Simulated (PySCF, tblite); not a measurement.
# C₄H₆O: changes of charge

Wanted: changes of charge for C₄H₆O (`C/C=C/C=O`).

Computed with tblite 0.8.0 and PySCF 2.14.0 and routines of our own; the level stands in each step. Atoms count from 0.

## (1) The starting structure

11 atoms, charge 0, multiplicity 1; geometry from: start built from the parent or by distance geometry.

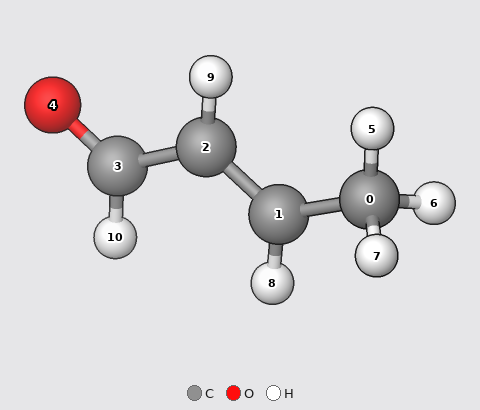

The starting geometry (carbon grey, oxygen red, hydrogen white).

## (2) Relaxing the molecule with GFN2-xTB

Job settings and geometry (Å):

```
{"job": {"kind": "relax", "xc": "GFN2-xTB", "basis": "xTB"}, "charge": 0, "multiplicity": 1}
C     -1.741900     0.018500     0.043000
C     -0.343500    -0.376000    -0.160400
C      0.723200     0.407900     0.143900
C      2.089200    -0.035500    -0.085900
O      3.046000     0.667100     0.196200
H     -1.860200     1.043200     0.425500
H     -2.250800    -0.646400     0.741700
H     -2.276600    -0.018300    -0.902700
H     -0.163200    -1.397300    -0.520700
H      0.583200     1.420900     0.528000
H      2.205400    -1.078900    -0.460500
```

Launch:

```
OMP_NUM_THREADS=1 python redox_run.py task.json out
```

The driver reads the jobs from task.json and runs them one after another.

What it wrote:

```text
step      E/eV     max force
  0    -425.41137    1.483
  1    -425.44482    1.128
  2    -425.46718    0.422
  3    -425.47494    0.343
  4    -425.47866    0.323
  5    -425.47969    0.080
  6    -425.48026    0.105
  7    -425.48087    0.101
  8    -425.48109    0.058
  9    -425.48121    0.031
 10    -425.48129    0.040
 11    -425.48135    0.026
 12    -425.48140    0.023
 13    -425.48147    0.024
 14    -425.48156    0.042
 15    -425.48165    0.047
 16    -425.48172    0.027
 17    -425.48174    0.015
 18    -425.48176    0.016
 19    -425.48178    0.020
 20    -425.48181    0.021
 21    -425.48183    0.015
 22    -425.48185    0.015
 23    -425.48186    0.016
 24    -425.48188    0.010
 25    -425.48189    0.008
```

Along the way:

```
step  energy from step 0 (eV)  largest force (eV/Å)
   0                   0.0000                1.4835
   1                  -0.0335                1.1281
   2                  -0.0558                0.4221
   3                  -0.0636                0.3430
   4                  -0.0673                0.3235
   5                  -0.0683                0.0798
   6                  -0.0689                0.1051
   7                  -0.0695                0.1013
   8                  -0.0697                0.0581
   9                  -0.0698                0.0311
  10                  -0.0699                0.0401
  11                  -0.0700                0.0260
  12                  -0.0700                0.0231
  13                  -0.0701                0.0242
  14                  -0.0702                0.0417
  15                  -0.0703                0.0471
  16                  -0.0704                0.0273
  17                  -0.0704                0.0151
  18                  -0.0704                0.0158
  19                  -0.0704                0.0198
  20                  -0.0704                0.0214
  21                  -0.0705                0.0147
  22                  -0.0705                0.0149
  23                  -0.0705                0.0159
  24                  -0.0705                0.0097
  25                  -0.0705                0.0077
```

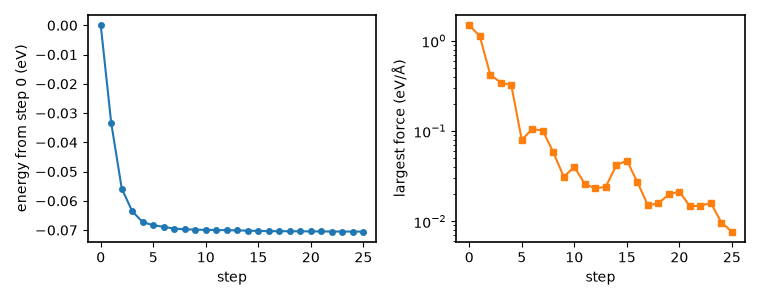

Energy and largest force along the relaxation.

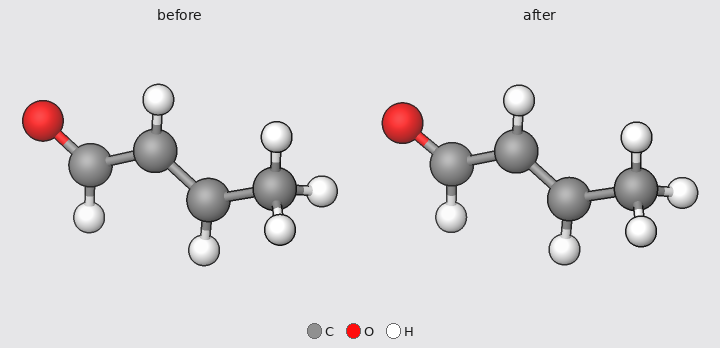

Before and after, at one scale.

Distances of close pairs at the start and the end, largest changes first:

```
  bond  before (Å)  after (Å)  change (Å)
 C1–C2       1.358      1.334      -0.025
 C0–C1       1.467      1.484      +0.016
 C3–O4       1.220      1.206      -0.015
 C1–H8       1.098      1.084      -0.014
 C0–H5       1.100      1.087      -0.014
 C2–H9       1.092      1.082      -0.011
C3–H10       1.115      1.110      -0.005
 C0–H7       1.087      1.090      +0.003
```

The end geometry stands in the next job.

## (3) Vibrational analysis with GFN2-xTB

Job settings and geometry (Å):

```
{"job": {"kind": "ir", "xc": "GFN2-xTB", "basis": "xTB"}, "charge": 0, "multiplicity": 1}
C     -1.754003     0.024595     0.041289
C     -0.333772    -0.365444    -0.137124
C      0.713030     0.414086     0.137248
C      2.087461    -0.025891    -0.058368
O      3.069031     0.634305     0.173896
H     -1.840662     1.036695     0.427183
H     -2.244855    -0.663981     0.728951
H     -2.280703    -0.042125    -0.910618
H     -0.163030    -1.364966    -0.520595
H      0.582420     1.416449     0.522104
H      2.175932    -1.058385    -0.455893
```

What it wrote:

```text
mode    cm-1     km/mol
  1     110.8      1.73
  2     168.9      2.11
  3     206.5      4.37
  4     260.5      6.22
  5     459.1      3.55
  6     533.3     11.16
  7     732.1      0.01
  8     925.9      9.42
  9     956.3     39.93
 10     997.0     23.91
 11    1027.6      0.60
 12    1129.6      2.10
 13    1138.1     90.07
 14    1231.9      0.42
 15    1275.3      0.83
 16    1384.8     20.57
 17    1394.4     10.57
 18    1460.7      7.98
 19    1468.2     26.85
 20    1678.0    243.66
 21    1745.1    334.61
 22    2738.3    140.67
 23    2998.9     13.10
 24    3015.0     13.02
 25    3038.1     10.66
 26    3055.2     31.77
 27    3078.1     34.41
ZPE 228.532  H(298)-E 246.770  G(298)-E 152.765 kJ/mol  S 315.29 J/(mol K)
```

The strongest bands and the atoms that carry them (share of the mass-weighted mode):

```
cm⁻¹  km/mol                               atoms
 956    39.9  H5 20 %, C0 17 %, H7 16 %, H6 16 %
1138    90.1           C3 28 %, H9 24 %, C2 22 %
1468    26.9           H7 36 %, H6 36 %, H5 20 %
1678   243.7                    C1 47 %, C2 44 %
1745   334.6                    C3 58 %, O4 38 %
2738   140.7                            H10 94 %
3055    31.8                    H5 78 %, H8 13 %
3078    34.4                             H9 89 %
```

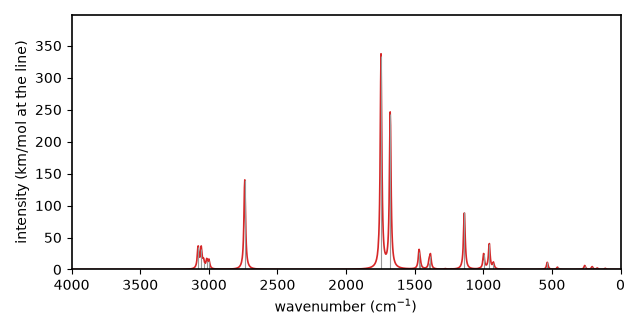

The infrared spectrum from these modes, unscaled. Lines are broadened to a width of 14 cm⁻¹ (Lorentzian).

## (4) Relaxing the molecule at PBE0-D3(BJ)/ma-def2-SVP

Settings changed since step 3:

```diff
@@ -1,2 +1,2 @@
-{"job": {"kind": "ir", "xc": "GFN2-xTB", "basis": "xTB"}, "charge": 0, "multiplicity": 1}
+{"job": {"xc": "PBE0", "basis": "ma-def2-SVP", "d3": "d3bj", "grid": 1, "kind": "geom"}, "charge": 0, "multiplicity": 1}
 C     -1.754003     0.024595     0.041289
```

What it wrote:

```text
step   0  E = -230.80496162  max force = 0.009439
step   1  E = -230.80606609  max force = 0.001952
step   2  E = -230.80608269  max force = 0.000175
step   3  E = -230.80608606  max force = 0.000239
optimisation converged
```

It took 13 s on 1 thread of Intel Xeon Platinum 8488C, shared host.

Step by step:

```
step  energy from step 0 (eV)  largest force component (eV/Å)
   0                   0.0000                          0.4854
   1                  -0.0301                          0.1004
   2                  -0.0305                          0.0090
   3                  -0.0306                          0.0123
```

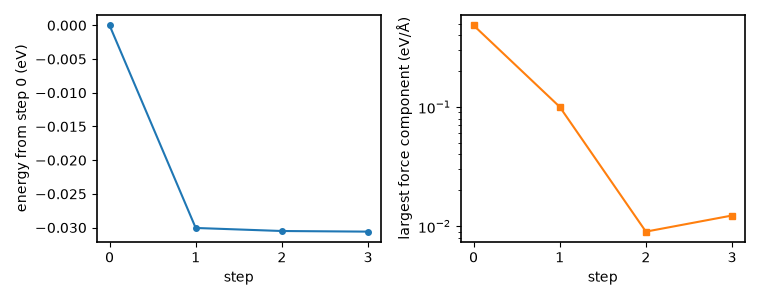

Energy and largest force along the relaxation.

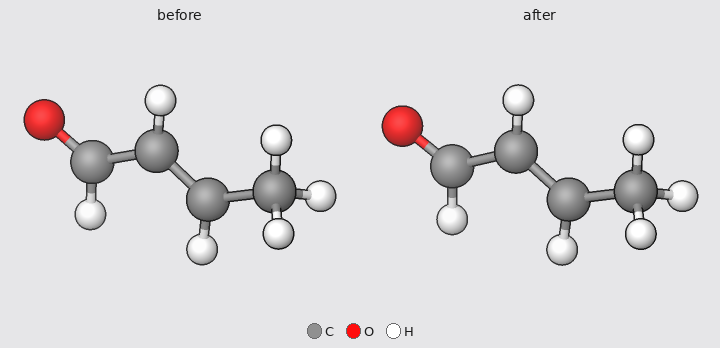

Before and after, at one scale.

Close pairs (by a distance rule), those that changed most:

```
  bond  before (Å)  after (Å)  change (Å)
 C1–H8       1.084      1.099      +0.015
 C2–H9       1.082      1.095      +0.014
 C0–H7       1.090      1.103      +0.013
 C0–H6       1.090      1.103      +0.013
 C0–H5       1.087      1.099      +0.012
C3–H10       1.110      1.122      +0.012
 C1–C2       1.334      1.343      +0.010
 C2–C3       1.456      1.466      +0.009
```

The next job starts from the end point, and lists it.

```
                         at the end point                 value
  point group (found at 0.08 Å tolerance)                    Cs
rotational constants (GHz, main isotopes)  33.069, 2.182, 2.073
                        dipole moment (D)                  4.33
```

## (5) Harmonic vibrations (C₄H₆O): PBE0-D3(BJ)/ma-def2-SVP

Job settings and geometry (Å):

```
{"job": {"xc": "PBE0", "basis": "ma-def2-SVP", "d3": "d3bj", "grid": 2, "kind": "hessian"}, "charge": 0, "multiplicity": 1}
C     -1.760759     0.039922     0.069487
C     -0.337521    -0.341624    -0.120039
C      0.730092     0.432872     0.134626
C      2.089471    -0.062517    -0.099070
O      3.098192     0.572486     0.099472
H     -1.866751     1.061076     0.460777
H     -2.259689    -0.656120     0.764037
H     -2.309959    -0.029249    -0.884202
H     -0.148420    -1.353243    -0.506306
H      0.629788     1.453024     0.520637
H      2.143133    -1.112062    -0.491026
```

What it wrote:

```text
coarse grid: 9152 points
cycle   1  E = -230.6525189220  dE =  5.522e-01  |g| = 7.176e-01  |ddm| = 4.032e+00
cycle   2  E = -230.2098650849  dE =  4.427e-01  |g| = 1.617e+00  |ddm| = 1.686e+01
cycle   3  E = -230.7623403387  dE = -5.525e-01  |g| = 1.247e-01  |ddm| = 1.546e+01
cycle   4  E = -230.7656177838  dE = -3.277e-03  |g| = 6.546e-02  |ddm| = 2.385e-01
cycle   5  E = -230.7666946101  dE = -1.077e-03  |g| = 1.823e-02  |ddm| = 1.692e-01
cycle   6  E = -230.7667695711  dE = -7.496e-05  |g| = 6.423e-03  |ddm| = 2.508e-02
cycle   7  E = -230.7667799328  dE = -1.036e-05  |g| = 1.537e-03  |ddm| = 1.857e-02
cycle   8  E = -230.7667804562  dE = -5.234e-07  |g| = 4.609e-04  |ddm| = 6.327e-03
final grid: 88272 points
cycle   9  E = -230.8060833821  dE = -8.045e-06  |g| = 1.031e-02  |ddm| = 8.422e-02
cycle  10  E = -230.8060168491  dE =  6.653e-05  |g| = 2.071e-02  |ddm| = 5.753e-02
cycle  11  E = -230.8061057815  dE = -8.893e-05  |g| = 1.868e-03  |ddm| = 4.749e-02
cycle  12  E = -230.8061066072  dE = -8.257e-07  |g| = 1.274e-04  |ddm| = 4.126e-03
cycle  13  E = -230.8061066107  dE = -3.525e-09  |g| = 5.574e-05  |ddm| = 3.893e-04
cycle  14  E = -230.8061066114  dE = -7.063e-10  |g| = 1.413e-05  |ddm| = 6.913e-05
cycle  15  E = -230.8061066115  dE = -3.786e-11  |g| = 8.488e-06  |ddm| = 3.148e-05
converged SCF energy = -230.8061066115

mode    cm-1
  1     128.3
  2     195.1
  3     206.9
  4     297.0
  5     462.0
  6     549.8
  7     792.1
  8     937.3
  9     999.4
 10    1026.6
 11    1059.1
 12    1122.4
 13    1172.2
 14    1263.6
 15    1312.5
 16    1386.9
 17    1409.4
 18    1446.1
 19    1452.4
 20    1739.2
 21    1834.4
 22    2911.1
 23    3050.0
 24    3127.8
 25    3147.9
 26    3173.5
 27    3196.8
ZPE 235.662  H(298)-E 253.428  G(298)-E 160.429 kJ/mol  S 311.92 J/(mol K)
```

It took 2.6 min on 1 thread of Intel Xeon Platinum 8488C, shared host; peak memory 1.7 GiB.

Zero-point energy 235.66 kJ/mol (xTB gave 228.53).

## (6) Single point (C₄H₆O): wB97X-D3(BJ)/ma-def2-TZVP

Geometry: PBE0-D3(BJ)/ma-def2-SVP.

Settings changed since step 5:

```diff
@@ -1,2 +1,2 @@
-{"job": {"xc": "PBE0", "basis": "ma-def2-SVP", "d3": "d3bj", "grid": 2, "kind": "hessian"}, "charge": 0, "multiplicity": 1}
+{"job": {"kind": "sp", "xc": "wB97X", "basis": "ma-def2-TZVP", "d3": "d3bj", "grid": 2}, "charge": 0, "multiplicity": 1}
 C     -1.760759     0.039922     0.069487
```

What it wrote:

```text
coarse grid: 9152 points
cycle   1  E = -231.2820398947  dE =  7.629e-01  |g| = 8.048e-01  |ddm| = 2.476e+00
cycle   2  E = -231.1482146284  dE =  1.338e-01  |g| = 1.238e+00  |ddm| = 3.142e+00
cycle   3  E = -231.4219386482  dE = -2.737e-01  |g| = 4.868e-02  |ddm| = 2.284e+00
cycle   4  E = -231.4228014667  dE = -8.628e-04  |g| = 2.710e-02  |ddm| = 1.552e-01
cycle   5  E = -231.4230303653  dE = -2.289e-04  |g| = 9.422e-03  |ddm| = 6.639e-02
cycle   6  E = -231.4230695816  dE = -3.922e-05  |g| = 3.077e-03  |ddm| = 3.294e-02
cycle   7  E = -231.4230757504  dE = -6.169e-06  |g| = 1.828e-03  |ddm| = 1.520e-02
final grid: 88272 points
cycle   8  E = -231.4128575257  dE = -3.525e-05  |g| = 5.363e-03  |ddm| = 8.454e-02
cycle   9  E = -231.4128549753  dE =  2.550e-06  |g| = 6.798e-03  |ddm| = 1.195e-02
cycle  10  E = -231.4128630437  dE = -8.068e-06  |g| = 5.387e-04  |ddm| = 5.286e-03
cycle  11  E = -231.4128630975  dE = -5.380e-08  |g| = 2.546e-04  |ddm| = 9.746e-04
cycle  12  E = -231.4128631153  dE = -1.776e-08  |g| = 7.153e-05  |ddm| = 4.875e-04
cycle  13  E = -231.4128631168  dE = -1.572e-09  |g| = 2.311e-05  |ddm| = 1.829e-04
converged SCF energy = -231.4128631168
```

It took 9.2 s on 1 thread of Intel Xeon Platinum 8488C, shared host.

## (7) Single point (C4H6O+ (doublet)): wB97X-D3(BJ)/ma-def2-TZVP

Geometry: PBE0-D3(BJ)/ma-def2-SVP, that of another charge or spin state.

Settings changed since step 6:

```diff
@@ -1,2 +1,2 @@
-{"job": {"kind": "sp", "xc": "wB97X", "basis": "ma-def2-TZVP", "d3": "d3bj", "grid": 2}, "charge": 0, "multiplicity": 1}
+{"job": {"kind": "sp", "xc": "wB97X", "basis": "ma-def2-TZVP", "d3": "d3bj", "grid": 2}, "charge": 1, "multiplicity": 2}
 C     -1.760759     0.039922     0.069487
```

What it wrote:

```text
final grid: 88272 points
cycle   1  E = -231.0553806118  dE = -1.029e-10  |g| = 7.060e-06  |ddm| = 1.545e-05
converged SCF energy = -231.0553806118
```

Run time: 43 s. Hardware: 1 thread of Intel Xeon Platinum 8488C, shared host; peak memory 0.81 GiB.

[end of part 1 of 4]
